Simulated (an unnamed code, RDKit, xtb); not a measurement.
# Isomers of C3H6O3SSi, a sample narrowed down

Which of a sample of isomers of C3H6O3SSi is the most stable in the gas at 298.15 K, and what are its properties? The sample is small against all isomers, and the most stable one of this formula need not be in it.

Plan: many cheap relaxations first (GFN2-xTB), then density-functional screening, relaxation at r2SCAN-D4/def2-SVP, vibrations (at GFN2-xTB) and a final energy. The numbers are computed, not measured.

### 1 Candidates

Isomers were taken from a list of plausible structures; this is a sample, not all of them. That gives 6 candidates.

```
label                       SMILES     spin
 c007              O=C[SiH]1OCSCO1  singlet
 c252       O=C1O[SiH2][C@H](CS)O1  singlet
 c253          CC(=S)OC(=O)O[SiH3]  singlet
 c423           C=C(C=O)S[SiH](O)O  singlet
 c703  C=C1[SiH2][C@@H]1S(=O)(=O)O  singlet
 c771        O=C=CS(=O)(=O)C[SiH3]  singlet
```

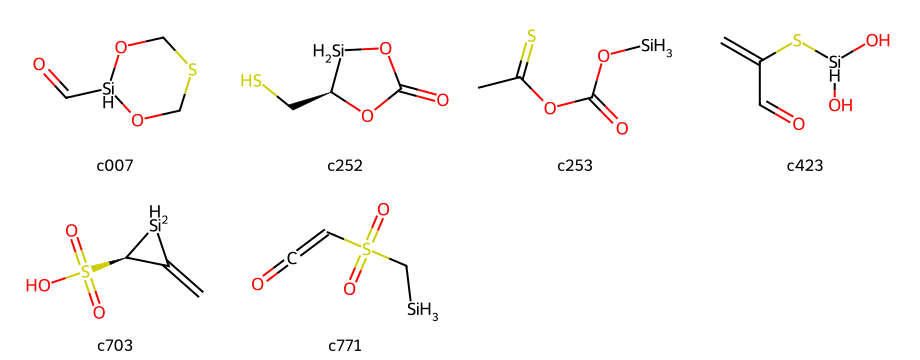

Structural formulas of the candidates.

Candidates are built by distance geometry, with a force field where one applies, in up to four conformers (letters a to d).

### 2 Cheap relaxation of all starts

All 16 starts are relaxed the same way. One of them, c252a (taken from a list of plausible isomers, embedded by distance geometry and MMFF94), in full:

File start.xyz:

```xyz
14
c252a
C     -1.904231     0.316866     0.238503
C     -0.130928    -1.218397     0.038043
C      0.768867    -1.302928    -1.162266
O     -3.020775     0.799810    -0.015527
O     -1.070459     0.905296     1.130013
O     -1.438980    -0.818966    -0.345325
S      0.275348    -2.684695    -2.242332
Si     0.367508     0.046618     1.321969
H      1.545701     0.883473     0.905983
H      0.501828    -0.512783     2.676806
H     -0.237004    -2.201796     0.536866
H      0.724211    -0.326339    -1.762465
H      1.833264    -1.450121    -0.853719
H     -0.976815    -2.282303    -2.433794
```

On the command line:

```bash
$ xtb start.xyz --gfn 2 --opt
```

Log (excerpt; [...] marks lines left out):

```text
* xtb version 6.7.1
[...]
          :  # basis functions                  50          :
[...]
          :  # electrons                        46          :
[...]
          :  Hamiltonian                  GFN2-xTB          :
[...]
          :  net charge                          0          :
          :  unpaired electrons                  0          :
[...]
   *** convergence criteria satisfied after 13 iterations ***
[...]
   *** GEOMETRY OPTIMIZATION CONVERGED AFTER 11 ITERATIONS ***
[...]
   *** convergence criteria satisfied after 3 iterations ***
[...]
         ::                     SUMMARY                     ::
         :::::::::::::::::::::::::::::::::::::::::::::::::::::
         :: total energy             -26.730338392603 Eh    ::
         :: gradient norm              0.000545888639 Eh/a0 ::
         :: HOMO-LUMO gap              3.658387220565 eV    ::
         ::.................................................::
         :: SCC energy               -26.928524247857 Eh    ::
         :: -> isotropic ES            0.085983757905 Eh    ::
         :: -> anisotropic ES         -0.001200943655 Eh    ::
         :: -> anisotropic XC         -0.001699388610 Eh    ::
         :: -> dispersion             -0.011426512554 Eh    ::
         :: repulsion energy           0.198185855254 Eh    ::
         :: add. restraining           0.000000000000 Eh    ::
         :: total charge               0.000000000000 e     ::
         :::::::::::::::::::::::::::::::::::::::::::::::::::::
[...]
        23        2.0000           -0.3804805             -10.3534 (HOMO)
        24                         -0.2460373              -6.6950 (LUMO)
[...]
     #   Z          covCN         q      C6AA      α(0)
     1   6          2.802     0.484    18.974     7.136
     2   6          3.673    -0.001    20.833     6.541
     3   6          3.801    -0.013    20.806     6.494
     4   8          0.856    -0.371    21.119     6.161
     5   8          1.623    -0.366    20.228     6.071
     6   8          1.722    -0.288    18.786     5.852
     7  16          1.919    -0.265   152.462    20.782
     8  14          3.717     0.548    95.938    18.754
     9   1          0.921    -0.034     3.726     3.019
    10   1          0.921    -0.031     3.656     2.990
    11   1          0.924     0.054     2.273     2.358
    12   1          0.925     0.053     2.282     2.363
    13   1          0.925     0.055     2.261     2.351
    14   1          0.923     0.177     1.226     1.732
[...]
molecular dipole:
                 x           y           z       tot (Debye)
 q only:        1.879      -0.166       1.016
   full:        1.702       0.015       1.096       5.145
molecular quadrupole (traceless):
[...]
          | TOTAL ENERGY              -26.730338392603 Eh   |
          | GRADIENT NORM               0.000545888639 Eh/α |
          | HOMO-LUMO GAP               3.658387220565 eV   |
           -------------------------------------------------
[...]
```

### 3 The minima found

16 of the 16 relaxations converged; 1 ended on a minimum already found. 15 distinct structures remain:

```
label  start                 SMILES after     spin  energy (kcal/mol)
c423b  drawn           C=C(C=O)S[SiH](O)O  singlet                0.0
c252a  drawn       O=C1O[SiH2][C@H](CS)O1  singlet                1.4
c423d  drawn           C=C(C=O)S[SiH](O)O  singlet                1.9
c252d  drawn       O=C1O[SiH2][C@H](CS)O1  singlet                1.9
c253a  drawn          CC(=S)OC(=O)O[SiH3]  singlet                2.4
c423a  drawn           C=C(C=O)S[SiH](O)O  singlet                3.2
c252b  drawn       O=C1O[SiH2][C@H](CS)O1  singlet                3.7
c252c  drawn       O=C1O[SiH2][C@H](CS)O1  singlet                4.8
c423c  drawn           C=C(C=O)S[SiH](O)O  singlet                5.5
c007c  drawn              O=C[SiH]1OCSCO1  singlet               18.3
c007a  drawn              O=C[SiH]1OCSCO1  singlet               19.8
c771a  drawn        O=C=CS(=O)(=O)C[SiH3]  singlet               83.2
c771c  drawn        O=C=CS(=O)(=O)C[SiH3]  singlet               83.8
c771b  drawn        O=C=CS(=O)(=O)C[SiH3]  singlet               84.1
c703a  drawn  C=C1[SiH2][C@@H]1S(=O)(=O)O  singlet               97.6
```

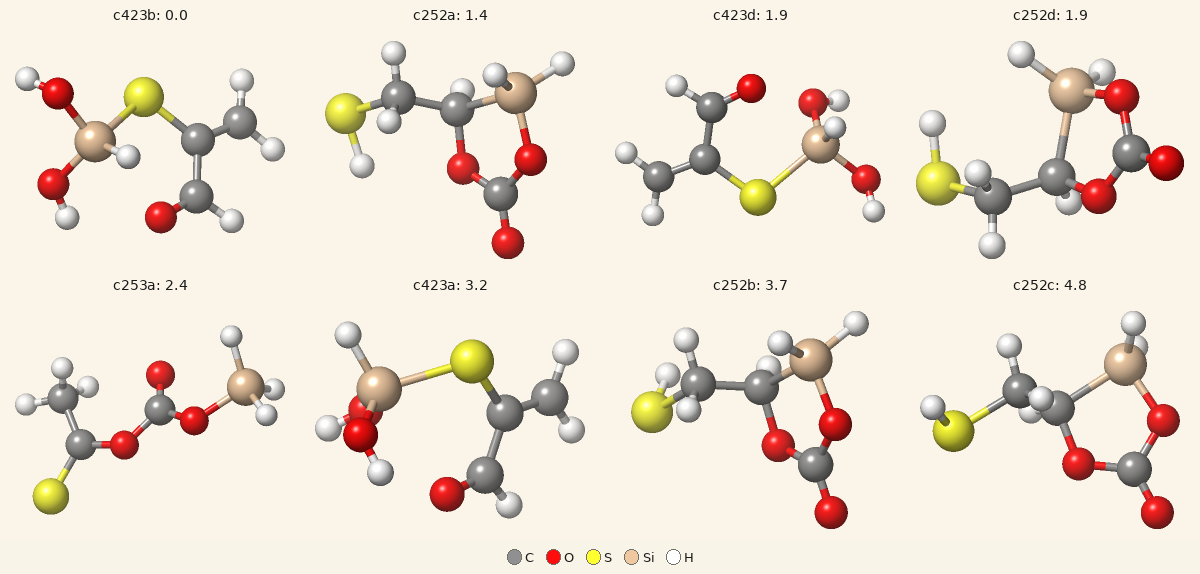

The 8 lowest minima that did not fall apart, with their GFN2-xTB energies in kcal/mol.

### 4 Screening with a density functional

A choice of the minima (the low ones first, few conformers of a pattern, up to a cap) and the lowest that fell apart get a single point at r2SCAN-D4/def2-SVP on the tight-binding geometry, and one at HF/STO-3G for comparison. The lowest singlets are also tried as triplets at the same geometry (label ending in t). Within 30 kcal/mol but not screened, among others: c423a, c252b, c252c, c423c. The first, c423b:

File input.yaml:

```yaml
crystal:
  periodic: [false, false, false]
  atoms:
    - symbol: C
      position_ang: [2.914874, 1.559365, -1.034836]
    - symbol: C
      position_ang: [1.870349, 0.765180, -0.734501]
    - symbol: C
      position_ang: [2.012220, -0.242485, 0.303842]
    - symbol: O
      position_ang: [1.155308, -1.018959, 0.656496]
    - symbol: O
      position_ang: [-0.961585, -1.923559, -0.865891]
    - symbol: O
      position_ang: [-2.503308, 0.137808, -1.065604]
    - symbol: S
      position_ang: [0.344838, 0.887858, -1.579104]
    - symbol: Si
      position_ang: [-1.088860, -0.360388, -0.468043]
    - symbol: H
      position_ang: [2.841057, 2.307131, -1.802774]
    - symbol: H
      position_ang: [3.853788, 1.465968, -0.516811]
    - symbol: H
      position_ang: [3.012184, -0.263739, 0.771872]
    - symbol: H
      position_ang: [-1.182036, 0.061300, 0.906625]
    - symbol: H
      position_ang: [-0.228263, -2.432545, -0.528904]
    - symbol: H
      position_ang: [-2.805407, -0.125188, -1.930717]
basis:
  gaussian: {orbitals: def2-SVP}
scf: {lower_state_search: off}
hamiltonian: {xc: {name: r2SCAN}, dispersion: d4}
```

On the command line:

```bash
$ dft run input.yaml --threads 4 --pin off --max-ram 7830MiB --events-out events.jsonl --progress --plain --runs-dir runs
```

Log (excerpt; [...] marks lines left out):

```text
Warning: RAYON_NUM_THREADS=4 ignored (pool sized by the plan → 4); use --threads N
Functional definition: r2SCAN
  name "r2SCAN"
[...]
1652 factors; their error is unknown
[...]
mean field -28045.87444295 eV, -1030.6668756019 hartree, gradient 8.4e-6 eV, S^2 0.000000; 0 other end points of the search recorded, 0 dependent functions left out
reference -28045.87445382 eV, -1030.6668760016 hartree; 39, 39 occupied and 111, 111 virtual orbitals, 1652 factors
Total energy: -28045.98438332 eV, -1030.6709158362 hartree
Checks for a lower state left out: stability, starts, cluster_reference, orbital_swaps, neighbouring_geometries, increment
```

It took 2.3 s on 4 threads of Arm Neoverse V2, shared host; peak memory 0.21 GiB.

Relative energies in kcal/mol, each column from its lowest structure that stays in one piece:

```
 label                  SMILES     spin  GFN2-xTB  HF/STO-3G  r2SCAN-D4/def2-SVP
 c423b      C=C(C=O)S[SiH](O)O  singlet       0.0       40.3                 0.0
 c423d      C=C(C=O)S[SiH](O)O  singlet       1.9       41.7                 3.7
 c252d  O=C1O[SiH2][C@H](CS)O1  singlet       1.9        1.2                29.4
 c252a  O=C1O[SiH2][C@H](CS)O1  singlet       1.4        0.0                29.7
 c253a     CC(=S)OC(=O)O[SiH3]  singlet       2.4       33.8                36.4
 c007c         O=C[SiH]1OCSCO1  singlet      18.3        7.5                39.4
 c007a         O=C[SiH]1OCSCO1  singlet      19.8        9.6                40.3
c423bt      C=C(C=O)S[SiH](O)O  triplet         –          –                55.1
c252dt  O=C1O[SiH2][C@H](CS)O1  triplet         –          –               154.8
```

Measured from c423b, GFN2-xTB misplaces c253a by 34 kcal/mol against r2SCAN-D4/def2-SVP, so minima dropped on its energies alone could hide the lowest isomer.

### 5 Third filter: density-functional geometries

3 candidates are relaxed at r2SCAN-D4/def2-SVP (chosen among the lowest in one piece, one conformer a pattern). The first, c423b:

Changes to input.yaml since step 4:

```diff
@@ -32,4 +32,12 @@
 basis:
-  gaussian: {orbitals: def2-SVP}
-scf: {lower_state_search: off}
-hamiltonian: {xc: {name: r2SCAN}, dispersion: d4}
+  gaussian:
+    orbitals: def2-SVP
+magnetization:
+  spin_polarized: false
+hamiltonian:
+  xc: {name: r2SCAN}
+  dispersion: d4
+scf:
+  lower_state_search: off
+relax:
+  f_tol: 0.006
```

On the command line:

```bash
$ dft run input.yaml --threads 4 --pin off --max-ram 7830MiB --events-out events.jsonl --progress --plain --runs-dir runs
```

Log:

```text
Warning: RAYON_NUM_THREADS=4 ignored (pool sized by the plan → 4); use --threads N
The last accepted step is kept in runs//last_step.txt (removed where the run ends without a failure and the disk answers)
Functional definition: r2SCAN
  name "r2SCAN"
  parameter k0 = 0.174
  parameter k1 = 0.065
  parameter a1 = 4.9479
  exchange = r2scan_x(k0 = k0, k1 = k1, a1 = a1)
  correlation = r2scan_c
these checks for a lower state are left out or cut short: stability, starts, cluster_reference, orbital_swaps, neighbouring_geometries, increment
1652 factors; their error is unknown
mean field evaluation 1: about -28030.4522 eV, gradient 8.8e1 eV
mean field evaluation 2: about -27999.3890 eV, gradient 1.5e2 eV
mean field evaluation 4: about -28045.5904 eV, gradient 1.2e1 eV
mean field evaluation 8: about -28045.9670 eV, gradient 2.3e-1 eV
mean field evaluation 16: about -28045.8744 eV, gradient 2.8e-4 eV
mean field -28045.87444253 eV, -1030.6668755865 hartree, gradient 2.6e-6 eV, S^2 0.000000; 0 other end points of the search recorded, 0 dependent functions left out
the calculation of the forces begins
reference -28045.87445340 eV, -1030.6668759861 hartree; 39, 39 occupied and 111, 111 virtual orbitals, 1652 factors
relax step   1: F+E_penalty+E_count = -28045.98437203 eV  Δ(F+E_penalty+E_count) = +0.000e0 eV  max|allowed force component| = 1.058e0 eV/Å  Δτ_max = 0.0000 Å  (20 SCF iters, accepted)
these checks for a lower state are left out or cut short: stability, starts, cluster_reference, orbital_swaps, neighbouring_geometries, increment
1652 factors; their error is unknown
mean field -28045.98362948 eV, -1030.6708881328 hartree, gradient 2.1e-6 eV, S^2 0.000000; 0 other end points of the search recorded, 0 dependent functions left out
the calculation of the forces begins
reference -28045.98364041 eV, -1030.6708885347 hartree; 39, 39 occupied and 111, 111 virtual orbitals, 1652 factors
relax step   2: F+E_penalty+E_count = -28046.09318243 eV  Δ(F+E_penalty+E_count) = -1.088e-1 eV  max|allowed force component| = 6.516e-1 eV/Å  Δτ_max = 0.0900 Å  (20 SCF iters, accepted)
these checks for a lower state are left out or cut short: stability, starts, cluster_reference, orbital_swaps, neighbouring_geometries, increment
1652 factors; their error is unknown
mean field evaluation 32: about -28046.0574 eV, gradient 1.4e-1 eV
mean field -28045.96646115 eV, -1030.6702572085 hartree, gradient 1.9e-6 eV, S^2 0.000000; 0 other end points of the search recorded, 0 dependent functions left out
the calculation of the forces begins
reference -28045.96647213 eV, -1030.6702576120 hartree; 39, 39 occupied and 111, 111 virtual orbitals, 1652 factors
relax step   3: F+E_penalty+E_count = -28046.07560196 eV  Δ(F+E_penalty+E_count) = +1.758e-2 eV  max|allowed force component| = 9.231e-1 eV/Å  Δτ_max = 0.1625 Å  (21 SCF iters, rejected (line search))
[... from here on, the SCF cycles and remarks between the steps are left out ...]
relax step   4: F+E_penalty+E_count = -28046.11462911 eV  Δ(F+E_penalty+E_count) = -2.145e-2 eV  max|allowed force component| = 3.715e-1 eV/Å  Δτ_max = 0.0812 Å  (21 SCF iters, accepted)
relax step   5: F+E_penalty+E_count = -28046.12214426 eV  Δ(F+E_penalty+E_count) = -7.515e-3 eV  max|allowed force component| = 3.248e-1 eV/Å  Δτ_max = 0.1000 Å  (21 SCF iters, accepted)
relax step   6: F+E_penalty+E_count = -28046.10558552 eV  Δ(F+E_penalty+E_count) = +1.656e-2 eV  max|allowed force component| = 5.353e-1 eV/Å  Δτ_max = 0.0930 Å  (21 SCF iters, rejected (line search))
relax step   7: F+E_penalty+E_count = -28046.13606542 eV  Δ(F+E_penalty+E_count) = -1.392e-2 eV  max|allowed force component| = 1.274e-1 eV/Å  Δτ_max = 0.0454 Å  (22 SCF iters, accepted)
relax step   8: F+E_penalty+E_count = -28046.13835387 eV  Δ(F+E_penalty+E_count) = -2.288e-3 eV  max|allowed force component| = 6.510e-2 eV/Å  Δτ_max = 0.0649 Å  (21 SCF iters, accepted)
relax step   9: F+E_penalty+E_count = -28046.13990350 eV  Δ(F+E_penalty+E_count) = -1.550e-3 eV  max|allowed force component| = 2.793e-2 eV/Å  Δτ_max = 0.0366 Å  (22 SCF iters, accepted)
relax step  10: F+E_penalty+E_count = -28046.14019944 eV  Δ(F+E_penalty+E_count) = -2.959e-4 eV  max|allowed force component| = 5.170e-2 eV/Å  Δτ_max = 0.0229 Å  (22 SCF iters, accepted)
relax step  11: F+E_penalty+E_count = -28046.14052918 eV  Δ(F+E_penalty+E_count) = -3.297e-4 eV  max|allowed force component| = 2.067e-2 eV/Å  Δτ_max = 0.0095 Å  (23 SCF iters, accepted)
relax step  12: F+E_penalty+E_count = -28046.14067312 eV  Δ(F+E_penalty+E_count) = -1.439e-4 eV  max|allowed force component| = 2.324e-2 eV/Å  Δτ_max = 0.0112 Å  (23 SCF iters, accepted)
relax step  13: F+E_penalty+E_count = -28046.14074079 eV  Δ(F+E_penalty+E_count) = -6.767e-5 eV  max|allowed force component| = 1.519e-2 eV/Å  Δτ_max = 0.0075 Å  (24 SCF iters, accepted)
relax step  14: F+E_penalty+E_count = -28046.14078282 eV  Δ(F+E_penalty+E_count) = -4.202e-5 eV  max|allowed force component| = 9.353e-3 eV/Å  Δτ_max = 0.0060 Å  (24 SCF iters, accepted)
relax step  15: F+E_penalty+E_count = -28046.14080451 eV  Δ(F+E_penalty+E_count) = -2.170e-5 eV  max|allowed force component| = 1.124e-2 eV/Å  Δτ_max = 0.0029 Å  (14 SCF iters, accepted)
relax step  16: F+E_penalty+E_count = -28046.14081710 eV  Δ(F+E_penalty+E_count) = -1.259e-5 eV  max|allowed force component| = 9.199e-3 eV/Å  Δτ_max = 0.0028 Å  (14 SCF iters, accepted)
these checks for a lower state are left out or cut short: stability, starts, cluster_reference, orbital_swaps, neighbouring_geometries, increment
1652 factors; their error is unknown
mean field evaluation 128: about -28046.0314 eV, gradient 8.2e-2 eV
mean field -28046.03144087 eV, -1030.6726451691 hartree, gradient 1.3e-6 eV, S^2 0.000000; 0 other end points of the search recorded, 0 dependent functions left out
the calculation of the forces begins
reference -28046.03145180 eV, -1030.6726455706 hartree; 39, 39 occupied and 111, 111 virtual orbitals, 1652 factors
relax step  17: F+E_penalty+E_count = -28046.14082150 eV  Δ(F+E_penalty+E_count) = -4.406e-6 eV  max|allowed force component| = 2.986e-3 eV/Å  Δτ_max = 0.0015 Å  (14 SCF iters, accepted)
Total energy: -28046.14083243 eV, -1030.6766652348 hartree
Atom 0 at     2.932795     1.563487    -1.046385 Å, force    -0.001216     0.001585    -0.000738 eV/Å
Atom 1 at     1.850536     0.813013    -0.726128 Å, force     0.001509    -0.001952     0.002986 eV/Å
Atom 2 at     2.040564    -0.261102     0.260474 Å, force    -0.000167     0.000815    -0.002838 eV/Å
Atom 3 at     1.152864    -1.002059     0.644377 Å, force    -0.000560     0.000338     0.001072 eV/Å
Atom 4 at    -0.968501    -1.921242    -0.823060 Å, force     0.002165    -0.001529     0.000818 eV/Å
Atom 5 at    -2.526816     0.157352    -1.197717 Å, force    -0.000494     0.000208     0.001111 eV/Å
Atom 6 at     0.259924     1.052820    -1.436921 Å, force    -0.000558    -0.000973     0.000981 eV/Å
Atom 7 at    -1.134163    -0.319547    -0.435215 Å, force    -0.000431     0.000473    -0.001499 eV/Å
Atom 8 at     2.881691     2.380370    -1.770385 Å, force     0.000153    -0.000618     0.000036 eV/Å
Atom 9 at     3.896726     1.355575    -0.571382 Å, force     0.000660    -0.000097    -0.000217 eV/Å
Atom 10 at     3.080967    -0.365554     0.653739 Å, force    -0.000298    -0.000032    -0.000012 eV/Å
Atom 11 at    -1.309463     0.008693     0.993745 Å, force     0.000332     0.000347     0.000010 eV/Å
Atom 12 at    -0.209301    -2.346993    -0.404934 Å, force    -0.001266     0.001153    -0.000714 eV/Å
Atom 13 at    -2.712665    -0.297066    -2.028559 Å, force     0.000172     0.000283    -0.000996 eV/Å
Dipole moment:     0.779936    -0.029257    -0.032579 e Å
Checks for a lower state left out: stability, starts, cluster_reference, orbital_swaps, neighbouring_geometries, increment
```

It took 45 s on 4 threads of Arm Neoverse V2, shared host; peak memory 0.22 GiB.

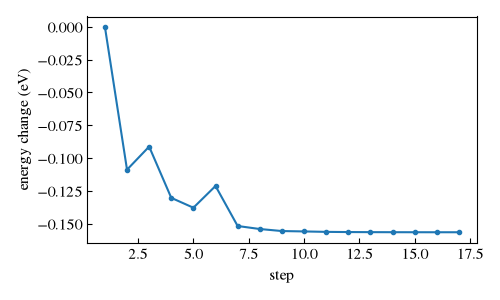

Energy along the run, all evaluated steps.

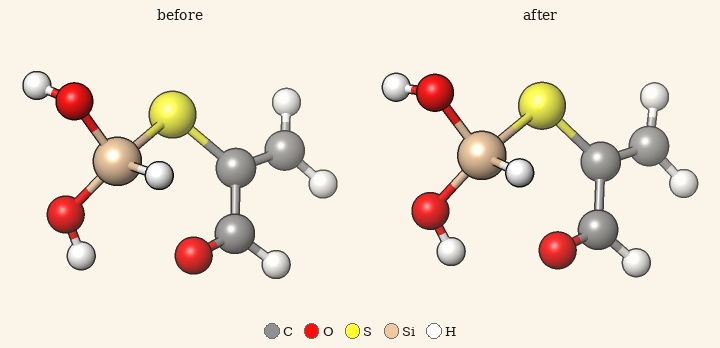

Before and after, at one scale.

After the run. Bond lengths: C1–C2 1.355 Å, C2–C3 1.471 Å, C3–O4 1.218 Å, C2–S7 1.759 Å, O5–Si8 1.656 Å, O6–Si8 1.658 Å, S7–Si8 2.198 Å, C1–H9 1.093 Å, C1–H10 1.095 Å, C3–H11 1.117 Å, Si8–H12 1.477 Å, O5–H13 0.966 Å, O6–H14 0.965 Å. Some angles: C1–C2–C3 117.4°, C1–C2–S7 123.4°, C3–C2–S7 119.2°, C2–C3–O4 124.2°, C2–S7–Si8 107.7°, O5–Si8–O6 104.7°, O5–Si8–S7 115.7°, O6–Si8–S7 98.3°, C2–C1–H9 122.2°, C2–C1–H10 119.7°.

### 6 After refinement

```
label     spin  r2SCAN-D4/def2-SVP (kcal/mol)  r2SCAN-D4/def2-SVP, relaxed (kcal/mol)  time
c423b  singlet                            0.0                                     0.0  45 s
c252d  singlet                           29.4                                    28.8  31 s
c253a  singlet                           36.4                                    36.4  44 s
```

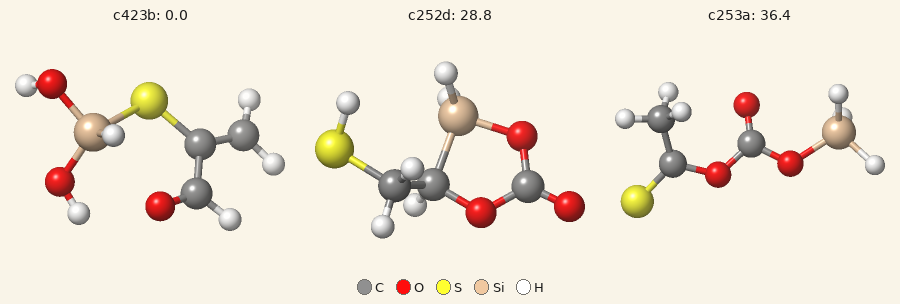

The relaxed structures, with energies at r2SCAN-D4/def2-SVP in kcal/mol.

### 7 Vibrations and thermal terms

The lowest few in one piece go on as finalists. In this search the thermal terms come from GFN2-xTB at its own nearest minimum. The first, c423b:

File start.xyz:

```xyz
14
c423b
C      2.932795     1.563487    -1.046385
C      1.850536     0.813013    -0.726128
C      2.040564    -0.261102     0.260474
O      1.152864    -1.002059     0.644377
O     -0.968501    -1.921242    -0.823060
O     -2.526816     0.157352    -1.197717
S      0.259924     1.052820    -1.436921
Si    -1.134163    -0.319547    -0.435215
H      2.881691     2.380370    -1.770385
H      3.896726     1.355575    -0.571382
H      3.080967    -0.365554     0.653739
H     -1.309463     0.008693     0.993745
H     -0.209301    -2.346993    -0.404934
H     -2.712665    -0.297066    -2.028559
```

On the command line:

```bash
$ xtb start.xyz --gfn 2 --ohess tight
```

Log (excerpt; [...] marks lines left out):

```text
* xtb version 6.7.1
[...]
          :  # basis functions                  50          :
[...]
          :  # electrons                        46          :
[...]
          :  Hamiltonian                  GFN2-xTB          :
[...]
          :  net charge                          0          :
          :  unpaired electrons                  0          :
[...]
   *** convergence criteria satisfied after 14 iterations ***
[...]
   *** GEOMETRY OPTIMIZATION CONVERGED AFTER 17 ITERATIONS ***
[...]
   *** convergence criteria satisfied after 3 iterations ***
[...]
         ::                     SUMMARY                     ::
         :::::::::::::::::::::::::::::::::::::::::::::::::::::
         :: total energy             -26.732621638263 Eh    ::
         :: gradient norm              0.000120463532 Eh/a0 ::
         :: HOMO-LUMO gap              1.456738189405 eV    ::
         ::.................................................::
         :: SCC energy               -26.981531584485 Eh    ::
         :: -> isotropic ES            0.085547878105 Eh    ::
         :: -> anisotropic ES          0.000494895843 Eh    ::
         :: -> anisotropic XC          0.004169800001 Eh    ::
         :: -> dispersion             -0.011872024755 Eh    ::
         :: repulsion energy           0.248909946222 Eh    ::
         :: add. restraining           0.000000000000 Eh    ::
         :: total charge               0.000000000000 e     ::
         :::::::::::::::::::::::::::::::::::::::::::::::::::::
[...]
        23        2.0000           -0.3681254             -10.0172 (HOMO)
        24                         -0.3145913              -8.5605 (LUMO)
[...]
molecular dipole:
                 x           y           z       tot (Debye)
 q only:        0.555      -0.162      -0.022
   full:        1.047      -0.328       0.121       2.806
molecular quadrupole (traceless):
[...]
          | TOTAL ENERGY              -26.732621638256 Eh   |
          | TOTAL ENTHALPY            -26.632798889138 Eh   |
          | TOTAL FREE ENERGY         -26.679904474866 Eh   |
          | GRADIENT NORM               0.000120252211 Eh/α |
[...]
```

[end of part 1 of 2]
